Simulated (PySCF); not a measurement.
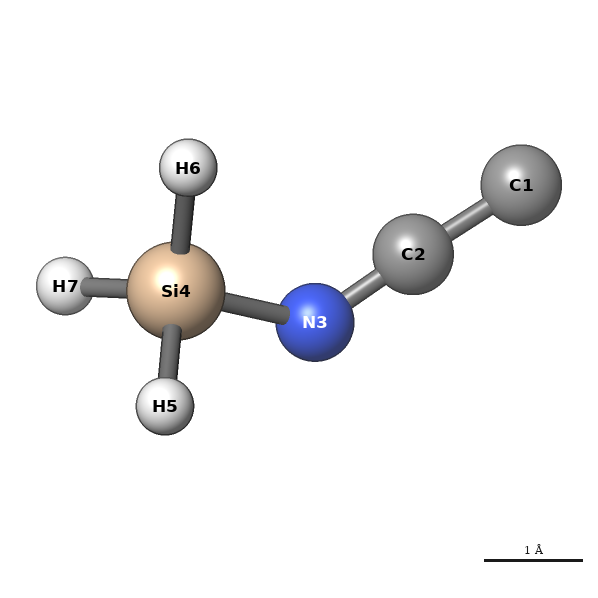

The view is orthographic, and the bar gives the scale. The computed structure is the end point of a PBE0-D4/def2-TZVP optimisation. No frequency run is at hand to confirm it as a minimum.

Write Cartesian coordinates in Å in the frame of the picture: x to the right, y up, z towards the viewer, origin at the mean of the atomic positions.

```xyz
7
C2H3NSi
C    2.64   0.90  -0.89
C    1.53   0.19  -0.73
N    0.53  -0.50  -0.62
Si  -0.90  -0.18   0.38
H   -1.01  -1.36   1.27
H   -0.77   1.08   1.15
H   -2.03  -0.13  -0.57
```

Cost: the PBE0-D4/def2-TZVP run behind this (7 atoms in its input) took 52 s (wall time) on 2 threads of AMD EPYC 7B13. The host was shared with other jobs.
